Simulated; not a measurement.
# Calculations on C$_{2}$H$_{5}$NOSSe

Part 1: Relaxation

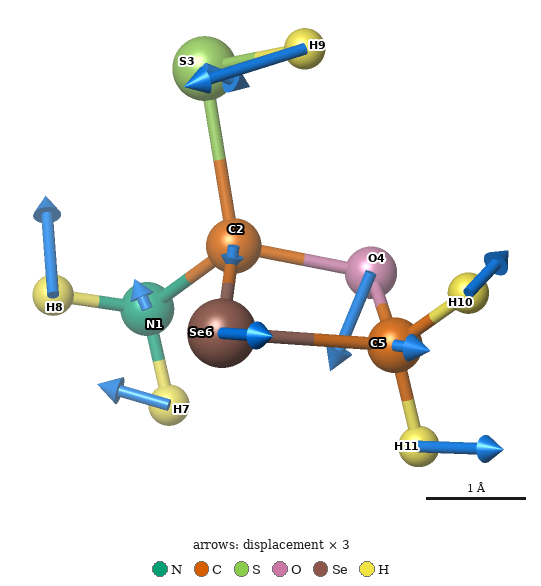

This is a relaxation of C$_{2}$H$_{5}$NOSSe. The starting structure is drawn; blue arrows show the displacements, 3 times their true length. The two geometries are superimposed by the best rigid fit.

The picture is a ball-and-stick view, seen at a tilt.

The run was meant to prepare an end point of a later path (inversion) calculation, from a guessed geometry; whether the relaxed structure still is that end point isn't judged here.

These are results of RKS PBE0-D4/def2-SVP, not measurements.

Input file:
```yaml
crystal:
  periodic: [false, false, false]
  atoms:
    - { symbol: "N", position_ang: [-1.6127, -0.7392, 0.2335] }
    - { symbol: C, position_ang: [-0.4957, 0.177, 0.2278] }
    - { symbol: S, position_ang: [-0.9166, 1.7944, 0.9653] }
    - { symbol: O, position_ang: [0.0947, 0.3494, -1.0703] }
    - { symbol: C, position_ang: [1.2808, -0.2328, -0.8245] }
    - { symbol: Se, position_ang: [1.0434, -0.6394, 1.0689] }
    - { symbol: H, position_ang: [-1.3704, -1.5979, -0.2256] }
    - { symbol: H, position_ang: [-1.8692, -0.8947, 1.2076] }
    - { symbol: H, position_ang: [0.4006, 2.3393, 0.7695] }
    - { symbol: H, position_ang: [2.0866, 0.5254, -0.9334] }
    - { symbol: H, position_ang: [1.424, -1.1386, -1.3981] }
basis:
  gaussian: { orbitals: def2-SVP }
hamiltonian:
  xc: pbe0
  dispersion: d4
relax:
  f_tol: 0.015
  max_steps: 40
output:
  orbitals: {}
```

Command:
```bash
dft run input.yaml --threads 2 --pin off --max-ram 3072MiB --backend cpu --events-out ev --progress --plain --runs-dir out
```

### What happened in the run?

H9 moves most after the best rigid fit: 0.46 Å. Largest moves by element: H 0.46 Å, O 0.37 Å, Se 0.25 Å, S 0.19 Å, C 0.14 Å, N 0.11 Å. Near-neighbour distances that change, for instance: C2–Se6 1.935 → 2.086 Å, S3–H9 1.439 → 1.348 Å, O4–C5 1.344 → 1.408 Å, N1–C2 1.445 → 1.384 Å. Bond angles that change, for instance: N1–C2–Se6 110.2° → 121.6°, C2–N1–H8 107.2° → 114.9°, C2–O4–C5 98.4° → 104.5°. Among other motions, torsion angles change about C2–S3 by about 30°. After 10 accepted moves (11 points after the start) the energy has fallen by 16.3 kcal/mol. The largest force component goes from 2.9 to 0.0073 eV/Å. The line search rejected the trial step at point 5 of the run, counted from 0. The run took 2 min on 2 threads of Arm Neoverse N1 (shared host), peak memory 0.37 GiB.

Part 2: Relaxation

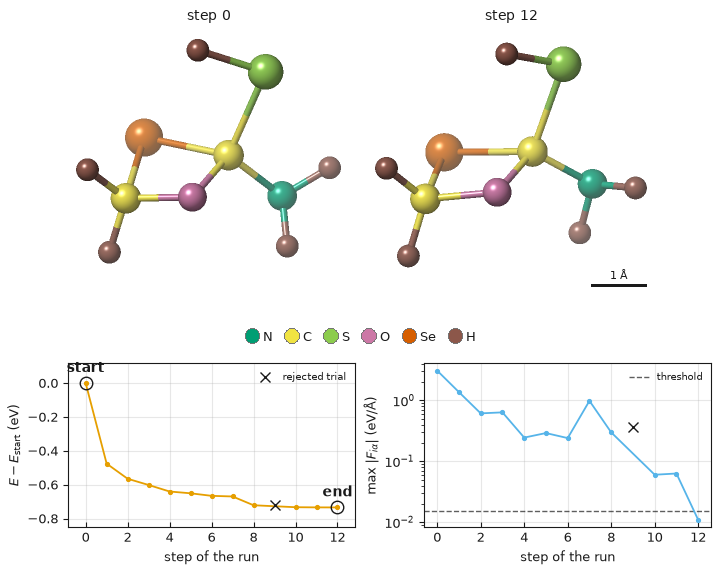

First and last geometry of a relaxation of C2H5NOSSe, with the history of the run. The picture is a ball-and-stick view, seen at a tilt.

The run was meant to prepare an end point of a later path (inversion) calculation, from a guessed geometry; whether the relaxed structure still is that end point isn't judged here.

Method: RKS PBE0-D4/def2-SVP. Settings: no spin polarisation; force threshold 0.015 eV/Å; at most 40 steps.

### Did the run converge, and what did it change?

It converged. After 11 accepted moves (12 points after the start) the energy has fallen by 0.734 eV. Largest force component: 3.1 eV/Å at the start, 0.011 eV/Å at the end. The line search rejected the trial step at point 9 of the run, counted from 0. An H atom moves most after the best rigid fit: 0.76 Å. By element the largest moves are H 0.76 Å, Se 0.30 Å, N 0.28 Å, S 0.22 Å, O 0.11 Å, C 0.10 Å. Near-neighbour distances that change, for instance: H–S 1.439 → 1.349 Å, C–Se 1.935 → 2.004 Å, C–O 1.344 → 1.407 Å, C–N 1.445 → 1.400 Å. Among the angles between lasting bonds that change: N–C–S 112.4° → 106.1°, C–O–C 98.4° → 103.9°, S–C–Se 112.4° → 117.5°. Among other motions, torsion angles change about C–N by about 60°. Cost: 2.2 min on 2 threads of Arm Neoverse N1, with other jobs on the host, peak memory 0.37 GiB.

Part 3: Path

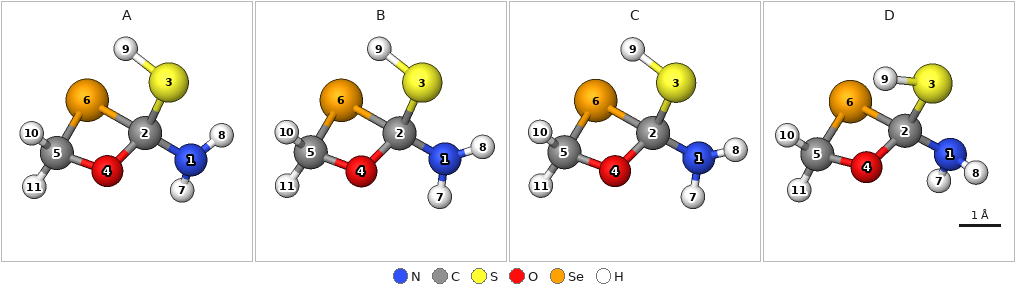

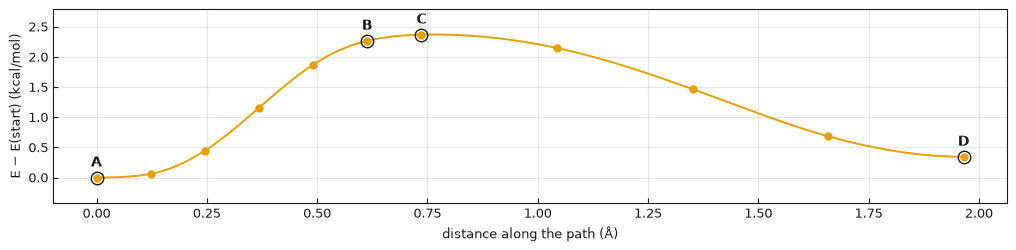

A search for the minimum-energy path of C2H5NOSSe by the nudged elastic band. Images are numbered from 0 (start) to 10 (end). Frames A to D are images 0, 5, 6, 10. A ball-and-stick model, seen at a tilt.

Level of theory: RKS PBE0-D4/def2-SVP. Set-up: 9 movable images; climbing image; force threshold 0.03 eV/Å; iteration limit 21; starting path through a guess of the saddle point.

Q: Read off the barrier and say what moves.

A: The motion is an umbrella inversion at N1. No bond forms or breaks between the ends. Bond angles that change up to the highest image, for instance: C2–N1–H8 114.9° → 118.6°, N1–C2–Se6 121.6° → 119.0°. The highest point, image 6, lies 2.37 kcal/mol above the start and 2.02 kcal/mol above the end; the end is at +0.34 kcal/mol relative to the start. The band is converged.
